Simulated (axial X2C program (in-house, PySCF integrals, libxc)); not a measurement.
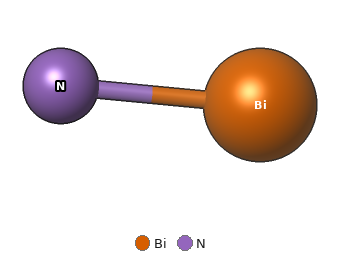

*The molecule at the reference distance of 2.128 Å.*

## Relativistic diatomic calculation for BiN⁺

- system: BiN⁺, single determinant with M_S = 3/2 and |Λ| = 1.
- method: PBE0, spin-free X2C-1e, Bi dyall-cv3z, N dyall-av3z (cores contracted) (axial X2C program (in-house, PySCF integrals, libxc))

Output:
```
spin-free X2C-1e  PBE0
basis functions 212  fitting functions 1148  grid points 5078
iter        total energy     max residual
   1     -21589.697936028     5.99e-01
   2     -21589.699944222     3.77e-04
   3     -21589.699944585     1.61e-04
   4     -21589.699944523     1.92e-04
   5     -21589.699944774     1.73e-05
   6     -21589.699944779     2.71e-06
   7     -21589.699944779     1.12e-06
converged
one-electron -29774.63085747  Coulomb 8450.49269937  exact exchange -100.97020569  xc functional -309.07088529  nuclear repulsion 144.47930430
```

The points of the curve:

| R (Å) | E (hartree) | dipole (D; origin at the first atom, positive when the second is positive) | highest filled (eV) | lowest empty (eV) |
| --- | --- | --- | --- | --- |
| 2.064 | −21589.695267 | −0.36 | −12.48 | −10.86 |
| 2.128 | −21589.699945 | −0.45 | −12.54 | −10.71 |
| 2.203 | −21589.701917 | −0.52 | −12.61 | −10.72 |
| 2.277 | −21589.701112 | −0.57 | −12.67 | −10.78 |
| 2.373 | −21589.697289 | −0.60 | −12.74 | −10.84 |

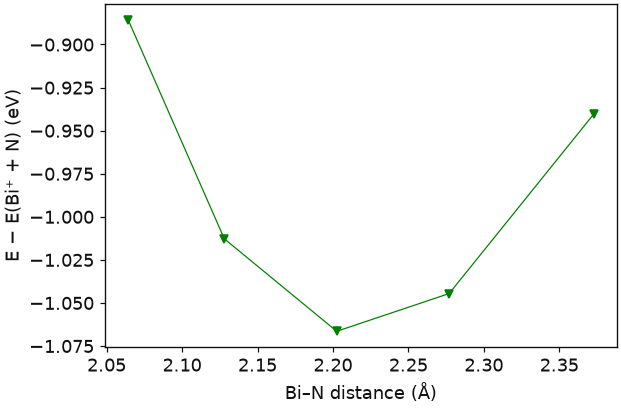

*Energy at 5 bond lengths, for one set of occupations held fixed; the line joins the points.*

A polynomial of degree 3 through 5 points gives rₑ = 2.215 Å, ωₑ = 514.2 cm⁻¹ and Bₑ = 0.2619 cm⁻¹. The minimum lies 1.07 eV below Bi⁺ + N, each computed as one determinant at the same level.

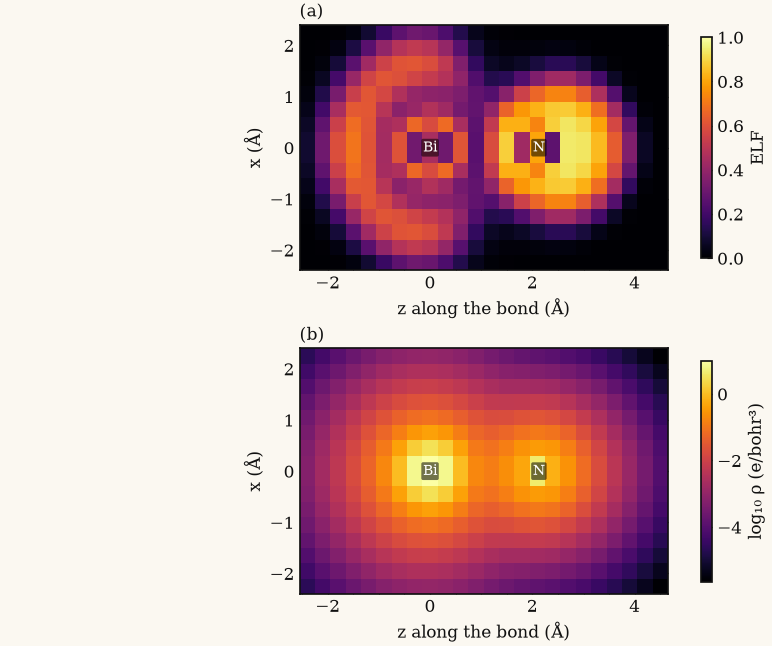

*(a) electron localisation function; (b) electron density on a logarithmic scale, in a plane that holds the axis, at 2.13 Å, on points 0.3 Å apart (one half computed, the other mirrored); the structure near the nuclei is finer than these points.*

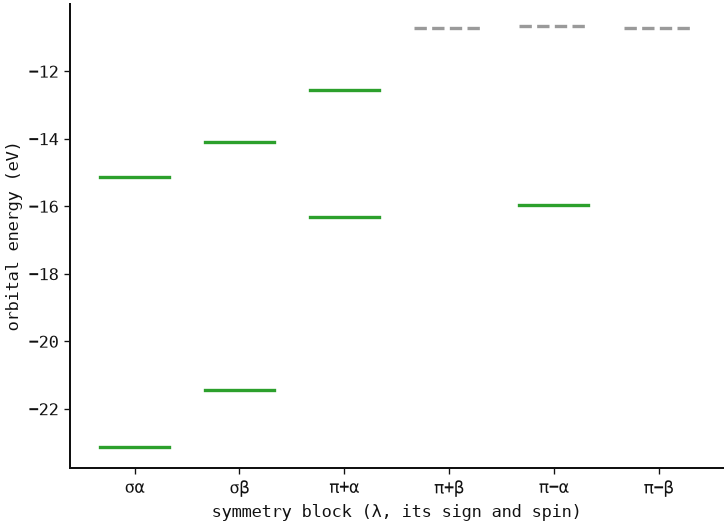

*Orbital energies near the frontier at 2.13 Å, filled (solid) and empty (dashed); a label such as π−α means λ = −1 and α spin.*

The highest filled orbital (π+α; 78 % Bi p, 13 % N p) lies at −12.54 eV, the lowest empty one (π−β; 64 % Bi p, 31 % N p) at −10.71 eV.

The input:
```
{"zs": [83, 7], "q": 1, "bas": ["dyall-cv3z", "dyall-av3z"], "levels": ["PBE0", "HF", "LDA"], "cc": true, "r0": 2.01, "thr": -1.0, "nmax": 90, "npts": 10, "nst": 2, "ntry": 6}
```

The line is the task of a batch: nuclear charges, charge, bases, the levels to run, a first guess of the distance and further settings. This report covers PBE0 without spin-orbit coupling. The log is that of the reference distance 2.128 Å.

The run was one of a batch that the task file lists, launched with:
```bash
python <driver script> task.json out
```

Summary:

```tsv
quantity	value
outcome	converged
bond length rₑ	2.215 Å
ωₑ	514.2 cm⁻¹
energy at the minimum	−21589.70195 hartree
depth below the fragments	1.07 eV
largest ⟨S²⟩ along the curve	3.77
hardware	1 CPU thread, shared host
wall time	5.5 s
```

Remarks:

Caveats: 5 of the 10 points asked for were kept.
